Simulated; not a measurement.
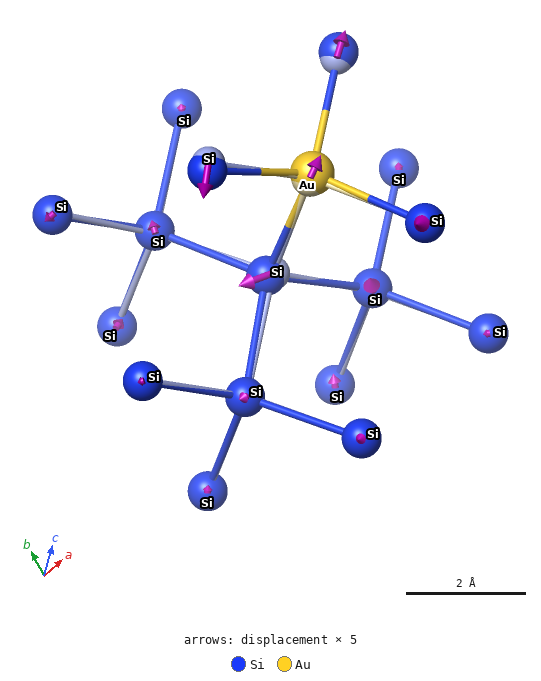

A relaxation of a defect cell of composition Si₁₂₇Au. The starting structure is drawn faded, the final one solid; purple arrows show the displacements, magnified 5 times.

Style: ball-and-stick. Shown: the atoms within 4.2 Å of the atom that moves most (axes of the cell of the calculation), from a free direction.

The atoms of the start lie slightly off their symmetric places, so part of the fall in energy undoes that.

Level of theory: DFT, PBEsol, PAW, plane waves. (plane-wave cutoff 420 eV; k-point mesh 1 × 1 × 1; mesh shifted by (0.25, 0.25, 0.25); collinear spin; atoms relaxed in a fixed cell; force threshold 0.03 eV/Å; at most 80 steps)

### Which element moves most?

Silicon: up to 0.14 Å, against 0.09 Å for gold.

### What happened in the run?

A Si atom moves most: 0.14 Å roughly along [−3 2 −1]. By element the largest moves are Si 0.14 Å, Au 0.09 Å. The cell doesn't change. Among the contacts that change: Au–Si 2.319 → 2.408 Å, Si–Si 2.331 → 2.390 Å, Si–Si 2.375 → 2.319 Å, Au–Si 2.353 → 2.406 Å. Bond angles that change, for instance: Si–Au–Si 109.1° → 101.1°, Si–Si–Au 110.4° → 103.0°, Si–Si–Si 107.3° → 112.7°. Over 6 geometry steps the energy falls by 1.312 eV per cell of the calculation. The largest force component goes from 1.1 to 0.022 eV/Å. The run took 31 s on 1 × NVIDIA GB300 Max-Q with 8 threads of Arm Neoverse-V2, peak memory 2.8 GiB.
